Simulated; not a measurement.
**interstitial H in Sc: molecular dynamics**

Purpose: to see whether the interstitial stays in its void or moves on. The start is relaxed first. Runs: 110 steps of 0.5 fs under a Langevin thermostat at 900 K; 170 steps of 0.5 fs under a Langevin thermostat at 1260 K. The host cell (hcp) has 12 atoms; the extra atom is the last.

Program: an electronic-structure code. Level of theory: DFT PBE+D3(BJ), plane waves, PAW, scalar-relativistic, no spin polarisation. These are calculated values, not measurements.

### 1 The structure to begin with

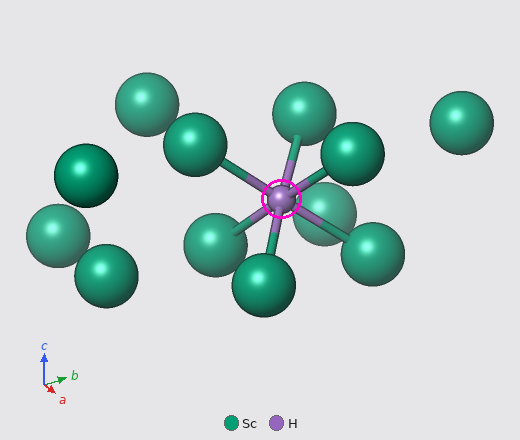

Start, viewed slightly off an axis; scandium teal, hydrogen purple. Each atom of the cell is drawn once, at one copy chosen for all pictures, so bonds across the cell's faces may be missing. Ringed: H13.

As a file:

```
CELL_PARAMETERS angstrom
6.62000 0.00000 0.00000
-4.96500 8.59963 0.00000
0.00000 0.00000 5.27614
ATOMIC_POSITIONS crystal
Sc 0.00000 0.00000 0.00000
Sc 0.16667 0.22222 0.50000
Sc 0.00000 0.33333 0.00000
Sc 0.16667 0.55556 0.50000
Sc 0.00000 0.66667 0.00000
Sc 0.16667 0.88889 0.50000
Sc 0.50000 0.00000 0.00000
Sc 0.66667 0.22222 0.50000
Sc 0.50000 0.33333 0.00000
Sc 0.66667 0.55556 0.50000
Sc 0.50000 0.66667 0.00000
Sc 0.66667 0.88889 0.50000
H 0.32347 0.10598 0.24984
```

### 2 Relaxing the start

Input file input.yaml:

```yaml
accuracy: low
crystal:
  lattice:
    - [6.62, 0.0, 0.0]
    - [-4.965, 8.599632, 0.0]
    - [0.0, 0.0, 5.27614]
  atoms:
    - { symbol: Sc, position: [0.0, 0.0, 0.0] }
    - { symbol: Sc, position: [0.1666667, 0.2222222, 0.5] }
    - { symbol: Sc, position: [0.0, 0.3333333, 0.0] }
    - { symbol: Sc, position: [0.1666667, 0.5555556, 0.5] }
    - { symbol: Sc, position: [0.0, 0.6666667, 0.0] }
    - { symbol: Sc, position: [0.1666667, 0.8888889, 0.5] }
    - { symbol: Sc, position: [0.5, 0.0, 0.0] }
    - { symbol: Sc, position: [0.6666667, 0.2222222, 0.5] }
    - { symbol: Sc, position: [0.5, 0.3333333, 0.0] }
    - { symbol: Sc, position: [0.6666667, 0.5555556, 0.5] }
    - { symbol: Sc, position: [0.5, 0.6666667, 0.0] }
    - { symbol: Sc, position: [0.6666667, 0.8888889, 0.5] }
    - { symbol: H, position: [0.3234702, 0.1059755, 0.2498428] }
basis:
  ecutwfc: 420.0
kpoints:
  mp_grid: { grid: [2, 1, 2] }
hamiltonian:
  xc: pbe
  dispersion: d3bj
scf:
  occupations: { method: fermi_dirac, width: 0.1 }
  lower_state_search: "off"
relax:
  f_tol: 0.08
  max_steps: 25
  adjacent_minimum: "off"
output:
  write_density: true
  write_potential: true
  elf: true
  volumetric_format: npy
```

The run is started by

```bash
> dft run input.yaml --threads 1 --pin off --max-ram 3072MiB --backend cpu --events-out ev --progress --plain --runs-dir out
```

Standard output, shortened:

```text
Warning: RAYON_NUM_THREADS=1 ignored (pool sized by the plan → 1); use --threads N
[...]
Pseudopotentials: kind: paw
Pseudopotential: Sc, paw, valence charge 11, recommended cutoff 420 eV (normal), Sc.paw
Pseudopotential: H, paw, valence charge 1, recommended cutoff 420 eV (normal), H.paw
Functional definition: PBE
[...]
Crystal: 13 atoms, lattice volume = 300.368 Å³
Basis set: ecut = 420 eV, 5855 PW (Γ), exchange–correlation on 90×144×72 points (8 copies of the dense FFT grid, shifted against one another)
Bands: 80, of which v1, the nominal top of the filled ones, is band 67 counted from 1 (66 counted from 0)
Symmetry: 1 space group operations
Space group: P1 (ITA 1), of the structure as read, at distance tolerance 6.7e-5 Å
[...]
relax step   1: F+E_penalty+E_count = -25651.07059764 eV  Δ(F+E_penalty+E_count) = +0.000e0 eV  max|allowed force component| = 1.344e-1 eV/Å  Δτ_max = 0.0000 Å  (6 SCF iters, dr2 threshold 1.00e-4 eV, accepted)
[...]
relax step   2: F+E_penalty+E_count = -25651.07299235 eV  Δ(F+E_penalty+E_count) = -2.395e-3 eV  max|allowed force component| = 1.829e-1 eV/Å  Δτ_max = 0.1064 Å  (7 SCF iters, accepted)
[...]
relax step   3: F+E_penalty+E_count = -25651.09567399 eV  Δ(F+E_penalty+E_count) = -2.268e-2 eV  max|allowed force component| = 3.690e-2 eV/Å  Δτ_max = 0.0568 Å  (7 SCF iters, accepted)
NSCF: frozen V_eff on 4 k-points
[...]
SCF converged after 7 iterations
Free energy (F): -25651.095674 eV
[...]
E sigma→0 (E₀):  -25650.702263 eV
Entropy (-TS):   -0.786822 eV (-60.525 meV/atom)
Fermi energy:    9.236925 eV
[...]
```

### 3 The output, continued: start relaxed

Output, continued:

```text
  E_vxc        = -1556.306635  (∫ρ·V_xc dr)
  E_paw        = -11465.683969  (= ΣΔE_a)
  E_vpaw       = -1392.162356  (= ΣTr[D̂ρ^β])
  E_aug_tail   = -0.000986  (compensation charges beyond the density's cutoff)
  E_ewald      = -10358.855630
  E_disp       = -4.712088  (pairwise vdW)
  E_smearing   = -0.786822  (= −TS)
  E_closure    = 0.000000  (closes the sum)
  Σ components = -25651.095674   (vs F -25651.095674, Δ=0.00e0)
--- Forces (eV/Å), atoms counted from 1 ---
  atom   1  Sc    -0.02224953    -0.01111046    -0.00346879
  atom   2  Sc    -0.01208413    -0.00555131    -0.02066243
  atom   3  Sc    -0.00416139    -0.00837401     0.01533872
  atom   4  Sc     0.00708099     0.00347529     0.00566980
  atom   5  Sc    -0.01260749     0.00615954     0.00141136
  atom   6  Sc    -0.00859937    -0.03450596     0.01747631
  atom   7  Sc    -0.00564488     0.00590496     0.02306389
  atom   8  Sc     0.00527744    -0.00401620    -0.01385845
  atom   9  Sc     0.00401213     0.01447924    -0.00692711
  atom  10  Sc     0.01398511    -0.00764886    -0.00262372
  atom  11  Sc    -0.00915949    -0.00151033    -0.00588817
  atom  12  Sc     0.00724975     0.01006136    -0.01321059
  atom  13  H      0.03690046     0.03263541     0.00367959
  max |Σ_I F_I| component: 1.33e-6 eV/Å
--- Band table (eV) ---
  k-point 0: bands = ["-40.3159", "-40.2851", "-40.2798", "-40.2658", "-40.2558", "-40.2531", "-40.2426", "-40.2342", "-40.2267", "-40.2193", "-40.2166", "-40.2123", "-19.1298", "-19.0701", "-19.0269", "-19.0227", "-19.0081", "-19.0039", "-18.9936", "-18.9838", "-18.9825", "-18.9743", "-18.9667", "-18.9569", "-18.9464", "-18.9302", "-18.9192", "-18.9180", "-18.8921", "-18.8695", "-18.8602", "-18.8561", "-18.8520", "-18.8333", "-18.8130", "-18.8096", "-18.7990", "-18.7905", "-18.7865", "-18.7800", "-18.7758", "-18.7746", "-18.7651", "-18.7564", "-18.7547", "-18.7288", "-18.7163", "-18.7128", "2.9283", "4.8213", "6.1489", "6.6219", "7.2966", "7.4494", "7.5510", "7.5655", "8.1959", "8.5285", "8.5378", "8.5519", "8.5604", "8.5842", "8.5938", "8.6487", "8.7058", "8.8102", "8.8496", "8.8508", "9.1914", "9.2132", "9.4830", "10.1732", "10.2146", "10.2705", "10.4113", "10.4192", "10.5049", "10.5202", "10.5524", "10.5811"]
  k-point 1: bands = ["-40.2930", "-40.2896", "-40.2736", "-40.2713", "-40.2541", "-40.2512", "-40.2387", "-40.2373", "-40.2295", "-40.2274", "-40.2219", "-40.2200", "-19.1049", "-19.0895", "-19.0642", "-19.0607", "-19.0492", "-19.0376", "-19.0321", "-19.0298", "-19.0137", "-19.0086", "-18.9319", "-18.9262", "-18.8819", "-18.8806", "-18.8785", "-18.8716", "-18.8527", "-18.8352", "-18.8328", "-18.8276", "-18.8161", "-18.8153", "-18.8108", "-18.8043", "-18.8010", "-18.7995", "-18.7918", "-18.7906", "-18.7883", "-18.7844", "-18.7807", "-18.7804", "-18.7535", "-18.7528", "-18.7422", "-18.7408", "3.2756", "5.5187", "5.9964", "7.0951", "7.1469", "7.1707", "7.4608", "7.6462", "7.7805", "7.8374", "7.9191", "7.9288", "9.0437", "9.1863", "9.2013", "9.2173", "9.2318", "9.2549", "9.3054", "9.3556", "9.3621", "9.3736", "9.7206", "9.8146", "9.8943", "9.9226", "9.9800", "10.0120", "10.1246", "10.1441", "10.2259", "10.2400"]
  k-point 2: bands = ["-40.3032", "-40.2902", "-40.2845", "-40.2706", "-40.2533", "-40.2505", "-40.2429", "-40.2376", "-40.2232", "-40.2213", "-40.2177", "-40.2123", "-19.0792", "-19.0496", "-19.0318", "-19.0259", "-19.0157", "-18.9909", "-18.9745", "-18.9578", "-18.9522", "-18.9470", "-18.9388", "-18.9237", "-18.9196", "-18.9185", "-18.9063", "-18.9011", "-18.8945", "-18.8922", "-18.8788", "-18.8620", "-18.8616", "-18.8493", "-18.8432", "-18.8425", "-18.8335", "-18.8311", "-18.8196", "-18.8148", "-18.7773", "-18.7638", "-18.7543", "-18.7537", "-18.7433", "-18.7424", "-18.7408", "-18.7369", "3.1694", "5.3230", "5.6003", "5.8108", "6.7909", "7.9762", "8.1014", "8.3189", "8.3877", "8.5352", "8.5525", "8.5880", "8.5888", "8.7005", "8.7121", "8.7158", "8.7258", "8.7520", "8.8686", "8.9263", "9.3077", "9.3238", "9.5675", "9.5710", "10.0531", "10.1583", "10.1638", "10.2152", "10.3680", "10.5632", "10.5693", "10.5725"]
  k-point 3: bands = ["-40.2888", "-40.2848", "-40.2736", "-40.2714", "-40.2578", "-40.2533", "-40.2381", "-40.2369", "-40.2295", "-40.2293", "-40.2226", "-40.2215", "-19.0625", "-19.0591", "-19.0459", "-19.0325", "-19.0226", "-19.0061", "-18.9971", "-18.9872", "-18.9794", "-18.9772", "-18.9739", "-18.9731", "-18.9246", "-18.9147", "-18.9133", "-18.9086", "-18.8518", "-18.8436", "-18.8382", "-18.8248", "-18.8213", "-18.8207", "-18.8140", "-18.8066", "-18.8012", "-18.8007", "-18.7940", "-18.7882", "-18.7855", "-18.7846", "-18.7764", "-18.7726", "-18.7709", "-18.7695", "-18.7671", "-18.7608", "3.3557", "6.5395", "6.5687", "6.6011", "6.7914", "6.9186", "6.9497", "6.9719", "7.8873", "8.3115", "8.3854", "8.4044", "9.0375", "9.1364", "9.2351", "9.2394", "9.3839", "9.3866", "9.4153", "9.4494", "9.4777", "9.4965", "9.5216", "9.5460", "9.5565", "9.5719", "9.5797", "9.5907", "10.1159", "10.1403", "10.2081", "10.2445"]
--- Relaxed structure (3 steps of the walk, 3 accepted, 0 SCFs on fresh bases) ---
  F+E_penalty+E_count = -25651.09567399 eV   max|allowed force component| = 3.690e-2 eV/Å
  atoms:
    - { symbol: Sc, position: [0.0005125588835902064, 0.003645729225277072, 0.00204339128909094] }
    - { symbol: Sc, position: [0.17154557850841567, 0.22158532770762254, 0.4991270580855151] }
    - { symbol: Sc, position: [-0.004777997853771587, 0.33372714797495706, 0.0021574192278998724] }
    - { symbol: Sc, position: [0.16771431741253234, 0.5531540250636129, 0.5017323176313042] }
    - { symbol: Sc, position: [-0.0033998896222142694, 0.6675834925588846, 2.4779039833071653e-5] }
    - { symbol: Sc, position: [0.17233862803074668, 0.8873155736378343, 0.4993151700388643] }
    - { symbol: Sc, position: [0.4946193557052625, 0.00027624608783171826, 0.0010308223136337611] }
    - { symbol: Sc, position: [0.6662049086939206, 0.21844881175103092, 0.499048530029444] }
    - { symbol: Sc, position: [0.49409065428016274, 0.33510936473365704, -0.0001386150308643674] }
    - { symbol: Sc, position: [0.6694339773604296, 0.5543250706585823, 0.4992273609185939] }
    - { symbol: Sc, position: [0.4983547373409934, 0.6686266880740098, -0.0018514302957985786] }
    - { symbol: Sc, position: [0.6703830569082766, 0.8880127991632343, 0.49794197249241157] }
    - { symbol: H, position: [0.3264505143516553, 0.1074986233634649, 0.2501840242600727] }
```

It took 21 s on 1 thread of Arm Neoverse V2, shared host; peak memory 0.52 GiB.

The steps of the relaxation:

```csv
step,energy from step 1 (eV/cell),largest force component (eV/Å)
1,0.0000,0.1344
2,-0.0024,0.1829
3,-0.0251,0.0369
```

Step 1 is the start.

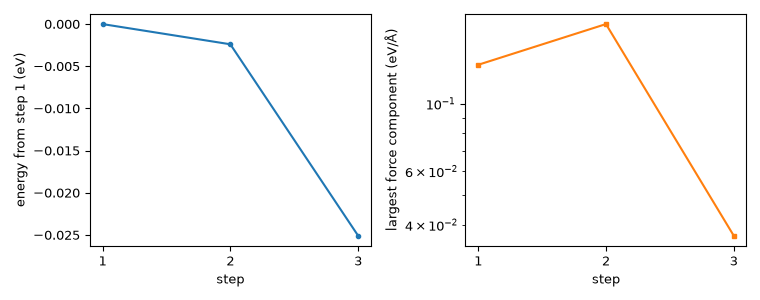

How energy and force went from step to step.

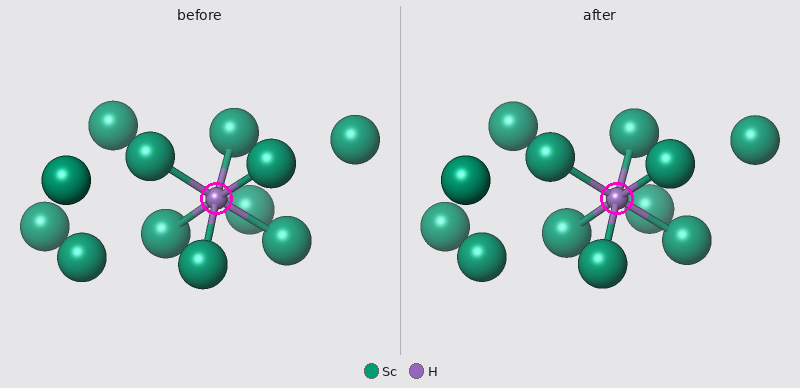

The structure before (left) and after (right), drawn at the same scale. Each atom of the cell is drawn once, at one copy chosen for all pictures, so bonds across the cell's faces may be missing.

Largest move: Sc9, 0.05 Å.

### 4 Run 1

110 steps of 0.5 fs under a Langevin thermostat at 900 K, from the relaxed start.

Input file input.yaml:

```yaml
accuracy: low
crystal:
  lattice:
    - [6.62, 0.0, 0.0]
    - [-4.965, 8.599632, 0.0]
    - [0.0, 0.0, 5.27614]
  atoms:
    - { symbol: Sc, position: [0.00051256, 0.00364573, 0.00204339] }
    - { symbol: Sc, position: [0.17154558, 0.22158533, 0.49912706] }
    - { symbol: Sc, position: [-0.004778, 0.33372715, 0.00215742] }
    - { symbol: Sc, position: [0.16771432, 0.55315403, 0.50173232] }
    - { symbol: Sc, position: [-0.00339989, 0.66758349, 2.478e-05] }
    - { symbol: Sc, position: [0.17233863, 0.88731557, 0.49931517] }
    - { symbol: Sc, position: [0.49461936, 0.00027625, 0.00103082] }
    - { symbol: Sc, position: [0.66620491, 0.21844881, 0.49904853] }
    - { symbol: Sc, position: [0.49409065, 0.33510936, -0.00013862] }
    - { symbol: Sc, position: [0.66943398, 0.55432507, 0.49922736] }
    - { symbol: Sc, position: [0.49835474, 0.66862669, -0.00185143] }
    - { symbol: Sc, position: [0.67038306, 0.8880128, 0.49794197] }
    - { symbol: H, position: [0.32645051, 0.10749862, 0.25018402] }
basis:
  ecutwfc: 420.0
kpoints:
  mp_grid: { grid: [2, 1, 2] }
hamiltonian:
  xc: pbe
  dispersion: d3bj
scf:
  occupations: { method: fermi_dirac, width: 0.1 }
  lower_state_search: "off"
md:
  timestep: 0.5
  n_steps: 110
  ensemble: nvt_langevin
  temperature: 900.0
  initial_velocities: maxwell_boltzmann
  seed: 654772
  friction: 0.005
```

The run is started by

```bash
> dft run input.yaml --threads 1 --pin off --max-ram 3072MiB --backend cpu --events-out ev --progress --plain --runs-dir out
```

Standard output, shortened:

```text
Warning: md: disabling space-group detection — thermal motion breaks the input geometry's symmetry, so no spatial operation reduces the k-mesh or symmetrises the density; time reversal is kept, so that k and −k are solved as one point where they differ and the mesh holds both, and exact [...]
Warning: RAYON_NUM_THREADS=1 ignored (pool sized by the plan → 1); use --threads N
[...]
Pseudopotentials: kind: paw
Pseudopotential: Sc, paw, valence charge 11, recommended cutoff 420 eV (normal), Sc.paw
Pseudopotential: H, paw, valence charge 1, recommended cutoff 420 eV (normal), H.paw
[...]
md step    12: t =     6.00 fs  T =   748.5 K  F+E_penalty+E_count = -25650.98305398 eV  E_kin = 1.257695 eV  (4 SCF iters, 3 dispersion substeps)
[...]
md step    24: t =    12.00 fs  T =   681.3 K  F+E_penalty+E_count = -25650.80560350 eV  E_kin = 1.144806 eV  (4 SCF iters, 3 dispersion substeps)
[...]
md step    36: t =    18.00 fs  T =   558.1 K  F+E_penalty+E_count = -25650.70812456 eV  E_kin = 0.937858 eV  (4 SCF iters, 3 dispersion substeps)
[...]
md step    46: t =    23.00 fs  T =   480.3 K  F+E_penalty+E_count = -25650.61759469 eV  E_kin = 0.807005 eV  (4 SCF iters, 3 dispersion substeps)
md step    47: t =    23.50 fs  T =   464.6 K  F+E_penalty+E_count = -25650.60285316 eV  E_kin = 0.780631 eV  (4 SCF iters, 3 dispersion substeps)
```

[end of part 1 of 3]
